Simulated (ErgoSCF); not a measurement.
**AlH2O (SMILES [OH][AlH]) at USVWN3(Ergo)/Turbomole-DZP**

What is the vertical doublet–quartet gap of AlH2O at USVWN3(Ergo)/Turbomole-DZP? 

The results are computed with ErgoSCF 3.8.

8 further runs of the same task are left out: 1 that didn't finish, 7 set aside as unsound or not needed.

## Step 1: Starting point

AlH2O has 4 atoms, charge 0, and is taken as a doublet. As SMILES, `[OH][AlH]`. The shape comes from GFN2-xTB, which is rough for such elements, and wasn't checked as a minimum.

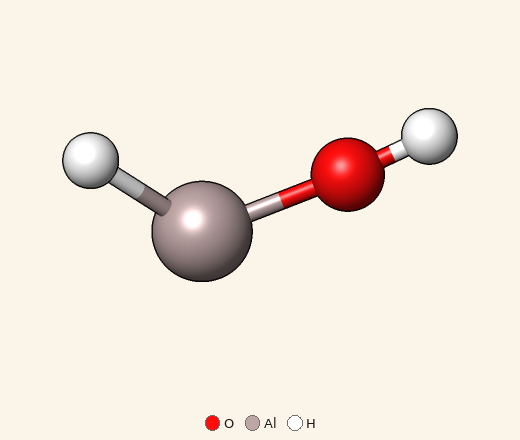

Viewed from a chosen angle; oxygen red, aluminium light grey, hydrogen white.

## Step 2: The energy at USVWN3(Ergo)/Turbomole-DZP

Input file run.inp:

```
# AlH2O, SVWN3
set_nthreads(1)
molecule_inline Angstrom
O        0.228190      -0.699360       0.460150
Al       0.213420       0.901150       0.074930
H        0.188420      -1.634770       0.621700
H       -0.630030       1.432980      -1.156780
EOF
basis = "Turbomole-DZP"
tmpdir = "."
XC.type = "LMG"
spin_polarization = 1
scf.output_mulliken_pop = 1
scf.max_number_of_iterations = 80
run "SVWN3"
```

On the command line:

```bash
$ ergo run.inp
```

Output:

```text
[...]
INDF Weighted mixed functional:
[...]
INSC Energy   1 =       -166.38726383329
[...]
INDE PURIFICATION CONVERGED after 66 iterations
[...]
INDE PURIFICATION CONVERGED after 41 iterations
[...]
INDE PURIFICATION CONVERGED after 43 iterations
[...]
INDE E(LUMO) - E(HOMO) <=          0.19305885422 =          5.25339907541 eV
[...]
INSC Energy  31 =       -317.67722163520  ( diff     -0.000000000002501 )
[...]
RESC CONVERGED after  31 iterations.
RESC FINAL ENERGY:       -317.67722163520
RESC FINAL <S2> =          0.75139671599
[...]
INSC SCF: dipole_moment_x [atomic units] =       0.01905000
INSC SCF: dipole_moment_y [atomic units] =      -0.56707927
INSC SCF: dipole_moment_z [atomic units] =       0.15477330
[...]
```

Run time: 24 s. Hardware: 1 thread of Intel Xeon at 2.50GHz (Skylake/Cascade Lake), shared host; peak memory 0.27 GiB.

## Step 3: The quartet

Input file run.inp:

```
set_nthreads(1)
scf.output_mulliken_pop = 1
spin_polarization = 3
XC.type = "LMG"
scf.max_number_of_iterations = 80
tmpdir = "."
basis = "Turbomole-DZP"
molecule_inline Angstrom
O      0.228190    -0.699360     0.460150
Al     0.213420     0.901150     0.074930
H      0.188420    -1.634770     0.621700
H     -0.630030     1.432980    -1.156780
EOF
run "SVWN3"
```

On the command line:

```bash
$ ergo run.inp
```

Output:

```text
[...]
INDF Weighted mixed functional:
[...]
INSC Energy   1 =       -166.42744119649
[...]
INDE PURIFICATION CONVERGED after 51 iterations
[...]
INDE PURIFICATION CONVERGED after 51 iterations
[...]
INDE PURIFICATION CONVERGED after 57 iterations
[...]
INDE E(LUMO) - E(HOMO) <=          0.01076307321 =          0.29287814367 eV
[...]
INSC Energy  67 =       -317.46253312854  ( diff     -0.000000000002160 )
[...]
RESC CONVERGED after  67 iterations.
RESC FINAL ENERGY:       -317.46253312854
RESC FINAL <S2> =          3.75239184841
[...]
INSC SCF: dipole_moment_x [atomic units] =      -0.30755114
INSC SCF: dipole_moment_y [atomic units] =      -0.97700408
INSC SCF: dipole_moment_z [atomic units] =      -0.18147774
[...]
```

It took 49 s on 1 thread of Intel Xeon at 2.50GHz (Skylake/Cascade Lake), shared host; peak memory 0.27 GiB.

## Step 4: Outcome

Level: USVWN3(Ergo)/Turbomole-DZP.

| quantity | value |
| --- | --- |
| doublet: total energy | -317.67722 Eh |
| doublet: dipole moment | 1.49 D |
| doublet: ⟨S²⟩ | 0.751 |
| quartet: total energy | -317.46253 Eh |
| quartet: dipole moment | 2.64 D |
| quartet: ⟨S²⟩ | 3.752 |
| vertical energy of the quartet above the doublet | 5.842 eV |

What this shows: At this shape the quartet lies 5.84 eV (564 kJ/mol) above the doublet. Mulliken charges (doublet) run from -0.35 on O1 to +0.35 on Al2; they depend strongly on the basis.
